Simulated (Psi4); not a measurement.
CdHOF: single-point calculation

CdHOF, computed with r2SCAN/def2-TZVP, RKS, core potentials def2 (Psi4 1.11).

The geometry comes from this level: PBE0-D4/def2-TZVP.

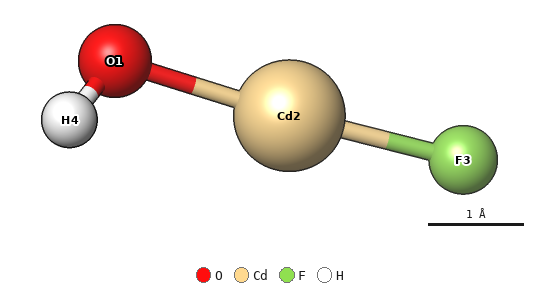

*The structure as given in the input (ball-and-stick view, seen at a tilt; atoms are numbered from 1 in the order of the input). Sticks mark near contacts.*

The input (job.dat):
```
memory 1600 mb

molecule geom {
  0 1
  O     -0.855700     0.706600    -0.796900
  Cd     0.572200    -0.196100     0.181200
  F      2.065500    -1.026500     1.074500
  H     -1.726600     0.455700    -0.479200
  symmetry c1
}

set basis def2-TZVP
set reference rks
set scf_type df
set guess gwh

result, w = energy('r2scan', return_wfn=True)
```

Command:
```bash
psi4 -i job.dat -o job.out -n 1
```

What the program printed:
```
Psi4 1.11 release

   => Loading Basis Set <=

    Name: DEF2-TZVP
    Role: ORBITAL
    Keyword: BASIS

    !!!  WARNING: ECP capability is in beta. Please check occupations closely.  !!!

         ---------------------------------------------------------
                                   SCF
                              RKS Reference
                        1 Threads,   1525 MiB Core
         ---------------------------------------------------------

  ==> Geometry <==

    Molecular point group: c1
    Full point group: C1

    Geometry (in Angstrom), charge = 0, multiplicity = 1:

       Center              X                  Y                   Z               Mass
    ------------   -----------------  -----------------  -----------------  -----------------
         O           -1.449342908679     0.907241319089    -0.982510006836    15.994914619570
         CD          -0.021442908679     0.004541319089    -0.004410006836   113.903365090000
         F            1.471857091321    -0.825858680911     0.888889993164    18.998403162730
         H           -2.320242908679     0.656341319089    -0.664810006836     1.007825032230

  Running in c1 symmetry.

  Rotational constants: A =     22.21501  B =      0.12311  C =      0.12243 [cm^-1]
  Rotational constants: A = 665989.36928  B =   3690.67681  C =   3670.33710 [MHz]
  Nuclear repulsion =  112.371744168452153

  Charge       = 0
  Multiplicity = 1
  Electrons    = 38
  Nalpha       = 19
  Nbeta        = 19

  ==> Algorithm <==

  SCF Algorithm Type is DF.
  DIIS enabled.
  MOM disabled.
  Fractional occupation disabled.
  Guess Type is GWH.
  Energy threshold   = 1.00e-06
  Density threshold  = 1.00e-06
  Integral threshold = 1.00e-12

  ==> Primary Basis <==

  Basis Set: DEF2-TZVP
    Blend: DEF2-TZVP
    Number of shells: 40
    Number of basis functions: 108
    Number of Cartesian functions: 124
    Spherical Harmonics?: true
    Max angular momentum: 3

  Core potential: DEF2-TZVP
    Number of shells: 4
    Number of ECP primitives: 14
    Number of ECP core electrons: 28
    Max angular momentum: 3

  ==> DFT Potential <==

   => LibXC <=

    Version 7.1.2

   => Composite Functional: R2SCAN <=

    r2SCAN Meta-GGA XC Functional  (0.1021/acs.jpclett.0c02405)

    Deriv               =              1
    GGA                 =           TRUE
    Meta                =           TRUE

    Exchange Hybrid     =          FALSE
    MP2 Hybrid          =          FALSE

   => Exchange Functionals <=

    1.0000   XC_MGGA_X_R2SCAN

   => Correlation Functionals <=

    1.0000   XC_MGGA_C_R2SCAN

   => LibXC Density Thresholds  <==

    XC_MGGA_C_R2SCAN:  1.00E-15
    XC_MGGA_X_R2SCAN:  1.00E-11

   => Molecular Quadrature <=

    Radial Scheme          =       TREUTLER
    Pruning Scheme         =           NONE
    Nuclear Scheme         =       TREUTLER

    Blocking Scheme        =         OCTREE
    BS radius alpha        =              1
    Pruning alpha          =              1
    Radial Points          =             75
    Spherical Points       =            302
    Total Points           =          87124
    Total Blocks           =            708
    Max Points             =            255
    Max Functions          =            105
    Weights Tolerance      =       1.00E-15

   => Loading Basis Set <=

    Name: (DEF2-TZVP AUX)
    Role: JKFIT
    Keyword: DF_BASIS_SCF

  ==> Integral Setup <==

  DFHelper Memory: AOs need 0.039 GiB; user supplied 0.641 GiB.
  SCF_SUBTYPE=INCORE selected. In-core MEM_DF algorithm will be used.
  Using in-core AOs.

  ==> MemDFJK: Density-Fitted J/K Matrices <==

    J tasked:                   Yes
    K tasked:                    No
    wK tasked:                   No
    Memory [MiB]:               656
    Algorithm:                 Core
    Schwarz Cutoff:           1E-12
    Mask sparsity (%):       7.7160
    Fitting Condition:        1E-10

   => Auxiliary Basis Set <=

  Basis Set: (DEF2-TZVP AUX)
    Blend: DEF2-UNIVERSAL-JKFIT
    Number of shells: 105
    Number of basis functions: 427
    Number of Cartesian functions: 590
    Spherical Harmonics?: true
    Max angular momentum: 6

  Cached 100.0% of DFT collocation blocks in 0.476 [GiB].

  Minimum eigenvalue in the overlap matrix is 5.8536432886E-03.
  Reciprocal condition number of the overlap matrix is 1.1726901937E-03.
    Using symmetric orthogonalization.

  ==> Pre-Iterations <==

  SCF Guess: Generalized Wolfsberg-Helmholtz applied to core Hamiltonian.

   -------------------------------------------------------
    Irrep   Nso     Nmo     Nalpha   Nbeta   Ndocc  Nsocc
   -------------------------------------------------------
     A        108     108      19      19      19       0
   -------------------------------------------------------
    Total     108     108      19      19      19       0
   -------------------------------------------------------

  ==> Iterations <==

                           Total Energy        Delta E     RMS |[F,P]|

   @DF-RKS iter   1:  -208.86586023050552   -2.08866e+02   5.36346e-01 ADIIS
   @DF-RKS iter   2:  -295.44641228929203   -8.65806e+01   7.55187e-02 ADIIS/DIIS
   @DF-RKS iter   3:  -292.99333986164618    2.45307e+00   8.57055e-02 ADIIS/DIIS
   @DF-RKS iter   4:  -340.94173268847624   -4.79484e+01   2.72605e-02 ADIIS/DIIS
   @DF-RKS iter   5:  -333.47583081653431    7.46590e+00   2.84602e-02 ADIIS/DIIS
   @DF-RKS iter   6:  -339.16109950005335   -5.68527e+00   2.35475e-02 ADIIS/DIIS
   @DF-RKS iter   7:  -343.03085521015669   -3.86976e+00   1.03046e-02 ADIIS/DIIS
   @DF-RKS iter   8:  -343.30846771877293   -2.77613e-01   7.36739e-03 ADIIS/DIIS
   @DF-RKS iter   9:  -343.50680324368693   -1.98336e-01   7.14769e-04 ADIIS/DIIS
   @DF-RKS iter  10:  -343.50621175570552    5.91488e-04   8.80967e-04 ADIIS/DIIS
   @DF-RKS iter  11:  -343.50920046587038   -2.98871e-03   3.49822e-04 ADIIS/DIIS
   @DF-RKS iter  12:  -343.50970192615091   -5.01460e-04   1.72772e-04 ADIIS/DIIS
   @DF-RKS iter  13:  -343.50984204019414   -1.40114e-04   3.33909e-05 DIIS
   @DF-RKS iter  14:  -343.50984731762873   -5.27743e-06   7.30395e-06 DIIS
   @DF-RKS iter  15:  -343.50984749684329   -1.79215e-07   9.08216e-07 DIIS
  Energy and wave function converged.

  ==> Post-Iterations <==

   Electrons on quadrature grid:
      Ntotal   =   37.9999984057 ; deviation = -1.594e-06

    Orbital Energies [Eh]
    ---------------------

    Doubly Occupied:

       1A    -24.416743     2A    -18.947481     3A     -4.145116
       4A     -2.660020     5A     -2.658736     6A     -2.654249
       7A     -1.052058     8A     -0.928424     9A     -0.534980
      10A     -0.513749    11A     -0.511169    12A     -0.509617
      13A     -0.509573    14A     -0.407429    15A     -0.341280
      16A     -0.311288    17A     -0.310810    18A     -0.296754
      19A     -0.263166

    Virtual:

      20A     -0.093245    21A     -0.020742    22A     -0.014857
      23A      0.049578    24A      0.127149    25A      0.145831
      26A      0.214231    27A      0.215652    28A      0.369199
      29A      0.400025    30A      0.435656    31A      0.442214
      32A      0.446401    33A      0.449988    34A      0.567364
      35A      0.569690    36A      0.590952    37A      0.639296
      38A      0.670411    39A      0.692889    40A      0.723046
      41A      0.887431    42A      0.998903    43A      1.261262
      44A      1.367004    45A      1.470095    46A      1.568653
      47A      1.652873    48A      1.829240    49A      1.834706
      50A      1.870987    51A      2.003656    52A      2.003790
      53A      2.047535    54A      2.095701    55A      2.126453
      56A      2.130094    57A      2.178104    58A      2.331070
      59A      2.357423    60A      2.363218    61A      2.430419
      62A      2.478985    63A      2.519823    64A      2.636536
      65A      2.638893    66A      2.645096    67A      2.645180
      68A      2.648042    69A      2.649157    70A      2.678328
      71A      2.687215    72A      2.708167    73A      2.859774
      74A      2.906977    75A      3.180568    76A      3.258962
      77A      3.260751    78A      3.486778    79A      3.857827
      80A      3.914126    81A      5.199167    82A      5.218380
      83A      5.233077    84A      5.324115    85A      5.496986
      86A      5.511440    87A      6.254960    88A      6.354646
      89A      6.433928    90A      6.444316    91A      6.721374
      92A      7.016345    93A      7.016686    94A      7.018255
      95A      7.018919    96A      7.033676    97A      7.033684
      98A      7.072791    99A      7.105952   100A      8.382965
     101A      8.383044   102A      8.444861   103A      8.447993
     104A      8.741213   105A     35.917401   106A     43.273913
     107A     56.729018   108A    115.126593

    Final Occupation by Irrep:
              A
    DOCC [    19 ]
    NA   [    19 ]
    NB   [    19 ]

  @DF-RKS Final Energy:  -343.50984749684329

   => Energetics <=

    Nuclear Repulsion Energy =            112.3717441684521532
    One-Electron Energy =                -765.5244611769753647
    Two-Electron Energy =                 344.5631498878902903
    DFT Exchange-Correlation Energy =     -34.9202803762103215
    Empirical Dispersion Energy =           0.0000000000000000
    VV10 Nonlocal Energy =                  0.0000000000000000
    Total Energy =                       -343.5098474968432924

Computation Completed

Properties will be evaluated at   0.000000,   0.000000,   0.000000 [a0]

Properties computed using the SCF density matrix

 Multipole Moments:

 ------------------------------------------------------------------------------------
     Multipole            Electronic (a.u.)      Nuclear  (a.u.)        Total (a.u.)
 ------------------------------------------------------------------------------------

 L = 1.  Multiply by 2.5417464519 to convert [e a0] to [Debye]
 Dipole X            :          1.2499965           -2.0732762           -0.8232797
 Dipole Y            :         -1.0851643            1.0816228           -0.0035415
 Dipole Z            :          1.1923294           -1.1585538            0.0337756
 Magnitude           :                                                    0.8239798

 ------------------------------------------------------------------------------------

	total time  =          5 seconds =       0.08 minutes

    Psi4 run time: 0:00:05.11
```

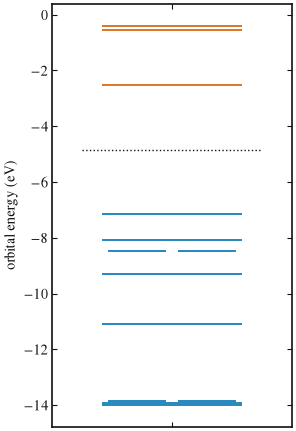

*Orbital energies near the frontier; the dotted line parts filled from empty levels, and levels within 0.02 eV of each other stand side by side.*

Highest filled −7.16 eV, lowest empty −2.54 eV, 4.62 eV apart.

Summary:

| quantity | value |
| --- | --- |
| outcome | converged |
| total energy | −343.509847 hartree |
| basis functions | 108 |
| HOMO | −7.16 eV |
| LUMO | −2.54 eV |
| dipole moment | 2.09 D |
| hardware | 1 thread of Intel Xeon (Granite Rapids), 16 GiB of memory available, shared host |
| wall time | 6 s |
| peak memory | 0.73 GiB |
